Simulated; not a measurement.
Consider W wire along [100], 12 atoms a period.

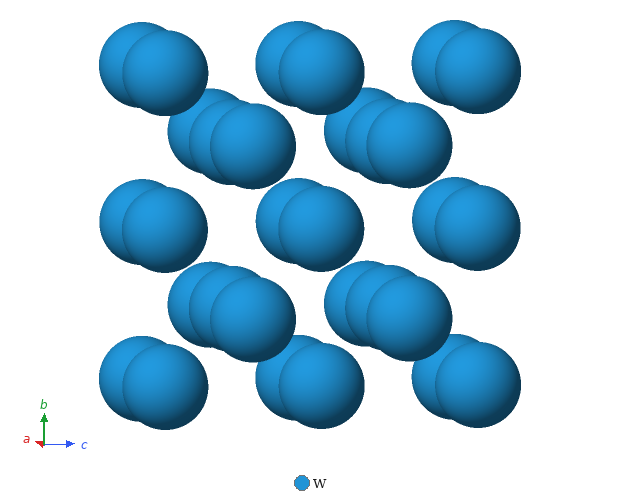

The structure (tungsten blue). 1×1×2 cells are drawn. Some periodic images of atoms are drawn too.

The cell holds 12 atoms: 12 W. Its edges and angles: a = 13.140 Å, b = 13.140 Å, c = 3.067 Å, α = 90.0°, β = 90.0°, γ = 90.0°. Vacuum lies along a and b. The structure's axis is c.

```xyz
12
Lattice="13.1400 0.0000 0.0000 0.0000 13.1400 0.0000 0.0000 0.0000 3.0674" Properties=species:S:1:pos:R:3
W     4.8850    3.5173    0.0000
W     4.9492    6.5700    0.0000
W     4.8850    9.6227    0.0000
W     8.2550    3.5173    0.0000
W     8.1908    6.5700    0.0000
W     8.2550    9.6227    0.0000
W     3.5173    4.8850    1.5337
W     3.5173    8.2550    1.5337
W     6.5700    4.9492    1.5337
W     6.5700    8.1908    1.5337
W     9.6227    4.8850    1.5337
W     9.6227    8.2550    1.5337
```

Computed with an electronic-structure code: DFT PBE, plane waves, PAW; bands of a perfect wire; PAW set soft_1. Settings: cutoff 420 eV, 1×1×27 k-mesh, smearing width 0.05 eV, PAW set soft 1. Spin-orbit coupling is left out.

Predict the electronic bands.

An even count of 168 valence electrons could fill 84 bands, but bands overlap in energy here, so the system is a metal. Of the bands kept, 7 cross the Fermi level on this path.

Electronic bands along the path, in eV, zero at the Fermi level:

| point | band 81 | band 82 | band 83 | band 84 | band 85 | band 86 | band 87 | band 88 |
| --- | --- | --- | --- | --- | --- | --- | --- | --- |
| Γ | -0.55 | -0.55 | -0.46 | -0.27 | -0.14 | -0.14 | -0.11 | 0.02 |
| Z | 0.09 | 0.09 | 0.27 | 0.27 | 0.56 | 0.56 | 1.25 | 1.25 |

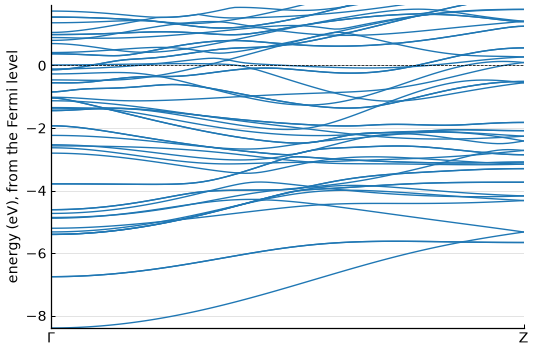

Electronic bands along the path.

Cost of the run (SCF, bands and DOS, PBE, W, 12 atoms, k-mesh 1×1×27, cutoff 420 eV): 78 s of wall time on 4 threads of Arm Neoverse V2, shared host.

[Logs are printed without paths, hosts, clocks, repeated set-up lines and the standing remarks that a program may print on its own settings, such as how far it seeks lower states.]

[Hosts, paths, dates, database ids (printed as entryN), source tags and the programs' standing remarks are cut or masked in the printed files.]
